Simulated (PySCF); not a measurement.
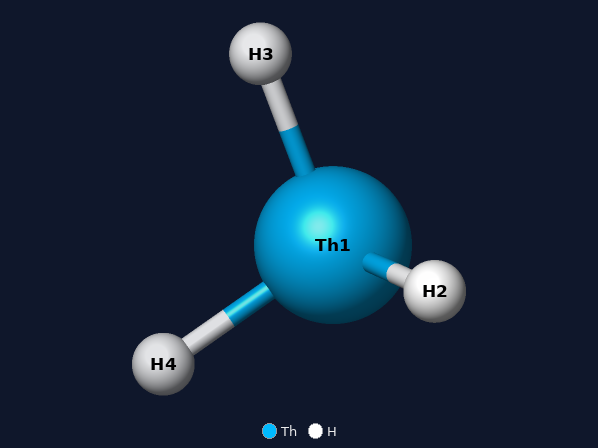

Numbered structure. State: charge +1, singlet. Computed geometry: PBE0/RSC97/def2-TZVP with core potentials optimisation.

Give these bond angles: H2–Th1–H3.

| angle | degrees |
| --- | --- |
| H2–Th1–H3 | 103.7 |

The search tried a few shapes and spins; others may lie lower.

Time and hardware: the calculation behind this (4 atoms in its input) needed 18 s (wall time) on 4 threads (processor not recorded).
